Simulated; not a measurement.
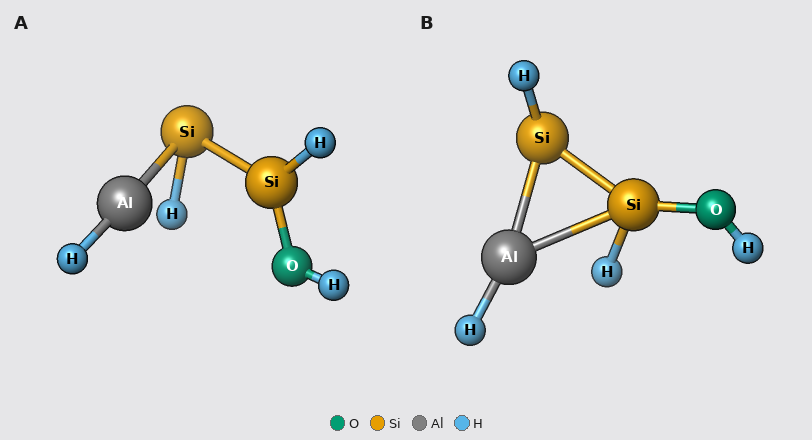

2 stationary structures of one formula. State: charge +1, singlet. Geometries: PBE-D4/def2-SVP. Electronic energies: PBE-D4/def2-SVP, without zero-point energy. No frequency run is at hand to confirm each as a minimum. Each is one conformer, not always the lowest.

Question: Which structure is the most stable?

Answer: A is lowest (C1); B lies 3.6 kcal/mol above it (C1).

Run times: of two timed runs behind this (inputs of 8 atoms), the shorter needed 20 s of wall time and the longer 56 s, on 2 threads of Arm Neoverse V2. The hosts were shared with other jobs. The program was a development build.
